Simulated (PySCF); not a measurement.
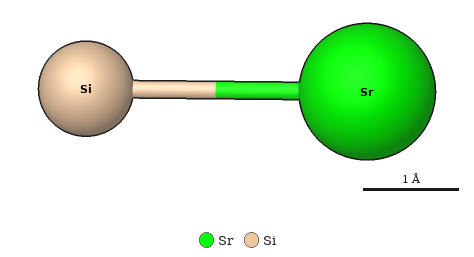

The structure (ball-and-stick view, seen at a tilt). Sticks mark near contacts.

**Run report: SrSi, single-point calculation**

- system: SrSi, multiplicity 3
- method: UKS-slater,/crenbl, gradient (PySCF 2.14.0)

Some settings of this run were made unusual or wrong on purpose.

**Input file**
```python
from pyscf import gto, dft

mol = gto.M(
    atom='Sr 0 0 0; Si 0 0 2.966',
    basis='crenbl',
    ecp={'Sr': 'crenbl', 'Si': 'crenbl'},
    charge=0,
    spin=2,
    symmetry=True,
    verbose=3,
)
mf = dft.UKS(mol, xc='slater,')
mf.kernel()
g = mf.nuc_grad_method()
g.grid_response = True
g.kernel()
mf.dip_moment()
print('orbital energies (hartree):', [e[max(0, n-3):n+3].round(4) for e, n in zip(mf.mo_energy, mol.nelec)])
```

Run on 1 CPU thread, shared host.

Launch command:
```bash
python input.py
```

**The program's output**
```
converged SCF energy = -33.6228803908968  <S^2> = 2.5021786  2S+1 = 3.3179383
--------------- SymAdaptedUKS gradients ---------------
         x                y                z
0 Sr     0.0000000000     0.0000000000     0.0223513893
1 Si     0.0000000000     0.0000000000    -0.0223513893
----------------------------------------------
Dipole moment(X, Y, Z, Debye):  0.00000,  0.00000, -4.52457
orbital energies (hartree): [array([-0.142 , -0.1142, -0.1142, -0.0712, -0.0151, -0.0151]), array([-0.8197, -0.2674, -0.1238, -0.0494, -0.0494, -0.0405])]
```

**What the run reported**

- outcome: converged
- SCF energy: −33.622880 hartree
- ⟨S²⟩: 2.502
- dipole moment: 4.52 D
- wall time: 1.6 s

**Diagnosis**

Some settings of this run were drawn to be unusual or wrong. It converged; results that depend on the unusual settings are not reference values. ⟨S²⟩ is 2.50 against 2.00 for a pure state: the solution is spin-contaminated.
